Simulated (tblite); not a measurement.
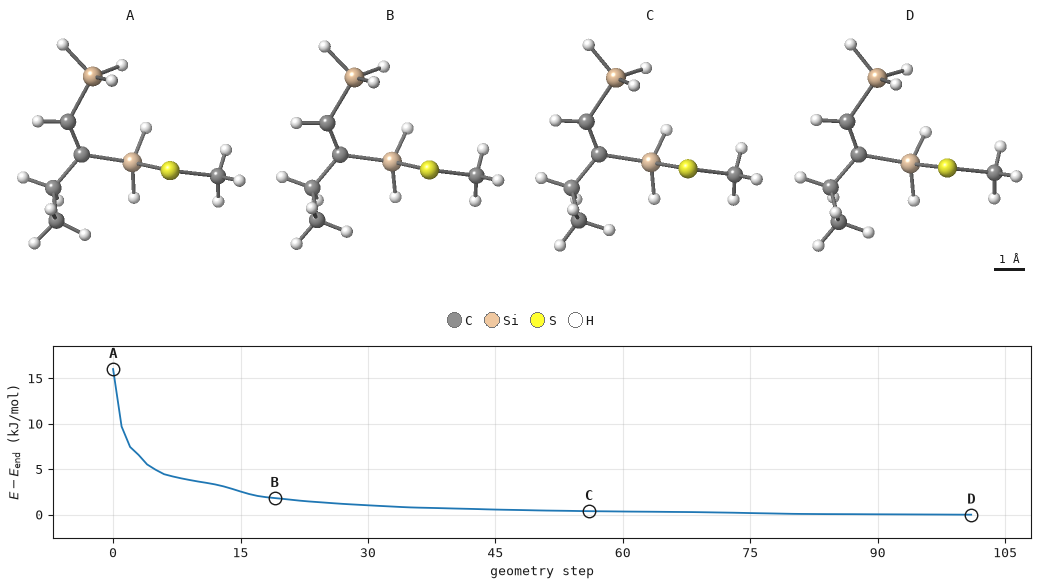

Frames of a relaxation of C5H14SSi2, marked on the history of the run. Style: ball-and-stick. Shown at a tilt.

Level of theory: GFN2-xTB geometry optimisation, gas phase (tblite). 

Q: Describe the path.

A: After 101 geometry steps the energy has fallen by 16.0 kJ/mol. The largest moves after the best rigid fit, 0.27 Å, are those of H atoms. By element the largest moves are H 0.27 Å, S 0.18 Å, Si 0.17 Å, C 0.17 Å. Among the contacts that change: C–Si 1.834 → 1.881 Å, C–C 1.365 → 1.334 Å, H–Si 1.495 → 1.467 Å, C–C 1.530 → 1.505 Å. Bond angles that change, for instance: Si–C–H 110.1° → 114.9°, Si–S–C 103.4° → 99.2°, C–C–Si 126.8° → 123.9°. Cost: 1.1 s on 1 thread of Arm Neoverse V1, with other jobs on the host. From step 0 to 19: an H atom moves most (0.13 Å), energy −14.2 kJ/mol. From step 19 to 56: an H atom moves most (0.15 Å), energy −1.45 kJ/mol. From step 56 to 101: an H atom moves most (0.18 Å), energy −0.38 kJ/mol.
